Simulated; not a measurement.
# CH3AlBrCl (SMILES [CH3][Al]([Cl])[Br]): what the fields show

```xyz
7

C    -0.1418    0.9581   -0.1277
Al    0.1097   -0.9466    0.0797
Br    1.8236   -1.7759    1.2809
Cl   -1.1882   -2.3473   -0.7943
H    -1.0229    1.1924   -0.7434
H    -0.2646    1.4381    0.8568
H     0.7452    1.4132   -0.5978
```

Geometry: PBE0-D3(BJ)/def2-SVP.

Level of theory: isolated molecule in a Gaussian basis; Kohn-Sham density functional theory, functional PBE0.

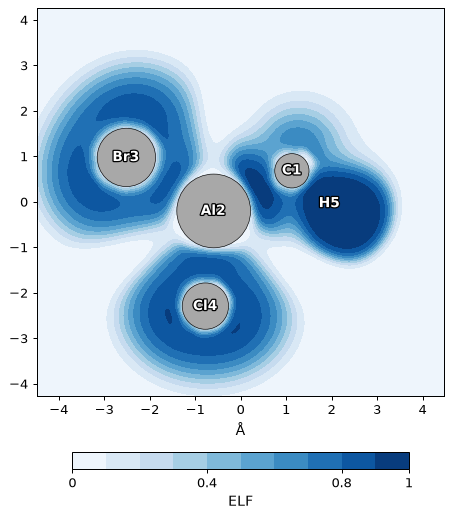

Figure 1. Electron localisation function on the plane of atoms Al2, C1 and H5. Grey discs cover the atomic cores.

Q: Describe what can be read from this map.

A: Atoms in the plane: C, Al, Br, Cl and H.
C–Al (1.93 Å): the ELF peaks at about 0.95 in the valence shell of C, 0.7 Å from its nucleus, and is about 0.85 at the midpoint.
Al–Cl (2.10 Å): the ELF peaks at about 0.85 in the valence shell of Cl, 0.9 Å from its nucleus, and is about 0.80 at the midpoint.
Al–Br (2.25 Å): the ELF peaks at about 0.85 in the valence shell of Br, 1.1 Å from its nucleus, and is about 0.85 at the midpoint.
C–H (1.10 Å): the ELF climbs to about 1 towards the hydrogen, as it does in any bond to H (a covalent bond by its length).
The ELF also peaks beside Cl4 and Br3, away from the bonds: lone-pair regions.

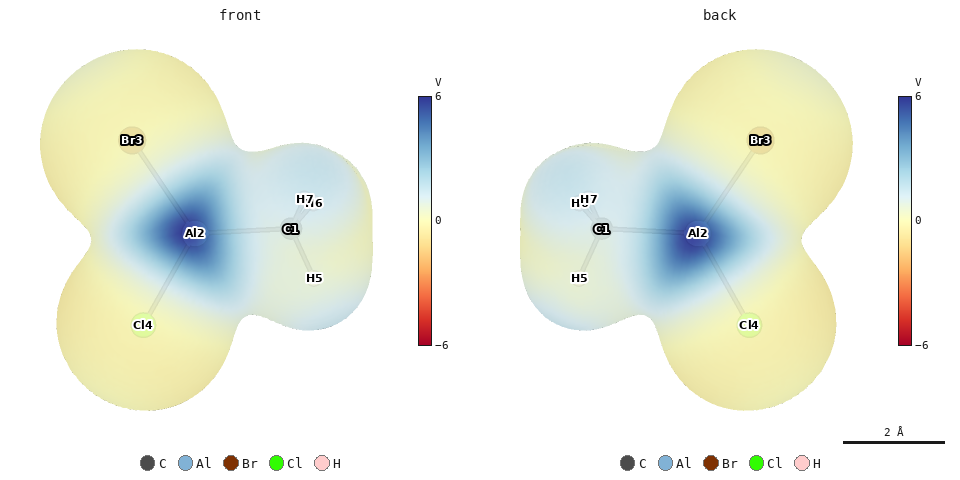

Figure 2. The molecular electrostatic potential painted on the density surface at 0.004 e/bohr³, seen from the front and from behind; the colour scale runs from red (negative) to blue (positive).

Q: Which sites attract a positive test charge, and which a negative one?

A: A positive charge is drawn to the negative regions and a negative charge to the positive ones. The most negative region (about −0.5 V) lies over Cl4, the most positive (about +5.6 V) over Al2. Br3 shows a σ-hole: about +0.4 V at the tip opposite its bond, against about −0.2 V on its flanks.

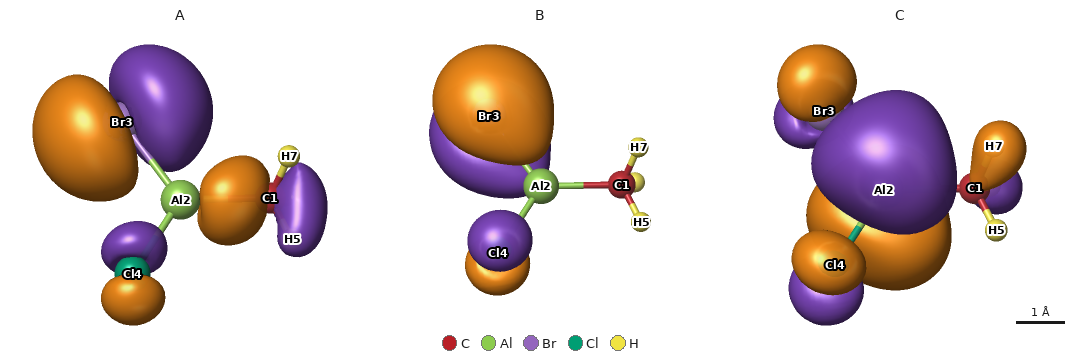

Figure 3. Three frontier orbitals at ±0.08 Å⁻³ᐟ² (orange and purple are the two phases), in no order.

Q: Which picture is the HOMO−1, the HOMO and the LUMO?

A: B is the HOMO−1 (−8.86 eV). Its weight (Hirshfeld) is mainly on Br3 (about 85 %) and Cl4 (about 5 %); largely a lone pair of Br3. A is the HOMO (−8.56 eV). Its weight (Hirshfeld) is mainly on Br3 (about 75 %), C1 (about 10 %) and Al2 (about 10 %); largely a lone pair of Br3. C is the LUMO (−1.07 eV). By Hirshfeld shares it lies mainly on Al2 (about 65 %), Br3 (about 15 %), Cl4 (about 10 %) and C1 (about 5 %).

Q: What is the HOMO–LUMO gap?

A: 7.49 eV between the orbital energies.

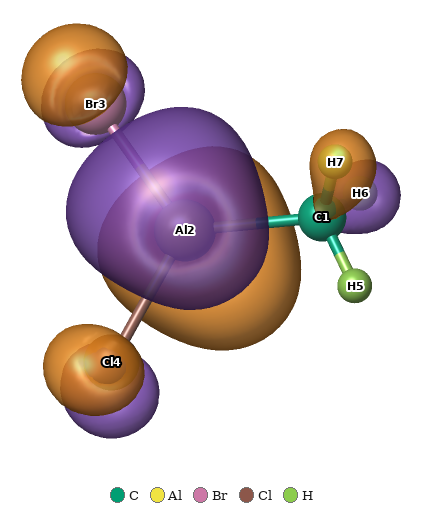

Figure 4. One frontier orbital at ±0.1 Å⁻³ᐟ² (orange and purple are the two phases), seen at a tilt.

Q: Which orbital is it: HOMO or LUMO?

A: The LUMO, at −1.07 eV. By Hirshfeld shares it lies mainly on Al2 (about 65 %), Br3 (about 15 %), Cl4 (about 10 %) and C1 (about 5 %).

Timing: the run behind this (7 atoms in its input) took 23 s on 2 threads of AMD EPYC (Zen 3). Command: `dft run input.yaml --threads 2 --pin off --max-ram 4350MiB --events-out events.jsonl --progress --plain --runs-dir runs`. The host was shared with other jobs. The program was a development build.
